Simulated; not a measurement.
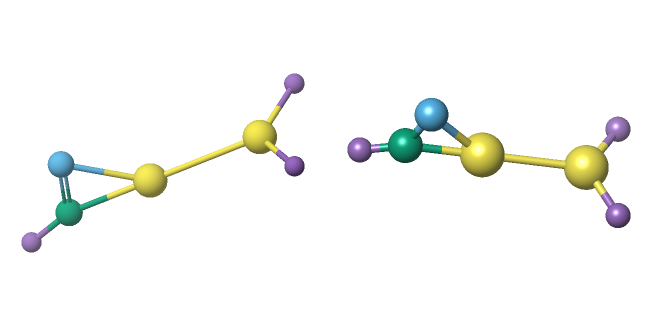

Simulated data, not a measurement (program: the program).

Both panels show the same species. Colours: aluminium yellow, carbon teal, nitrogen blue, hydrogen purple.

> Count the atoms of each element.

CH₃Al₂N, 7 atoms: 1 carbon, 3 hydrogen, 2 aluminium and 1 nitrogen.

> How many bonds of each kind are drawn?

2 Al–H, 1 Al–Al, 1 C–Al, 1 C–N, 1 Al–N, 1 C–H.

> Name some functional groups or characteristic bonds that it holds.

Among them: imine.

> How many atoms are distinct by symmetry?

6: 1 Al, 1 Al, 1 C, 1 N, 2 H, 1 H.

> Write the SMILES.

[AlH2][Al]1[CH]=[N]1

Cost: the PBE0-D4/def2-TZVP relaxation behind this (7 atoms in its input) needed 57 s (wall time) on 2 threads of Arm Neoverse V1. The host was shared with other jobs. The program was a development build.
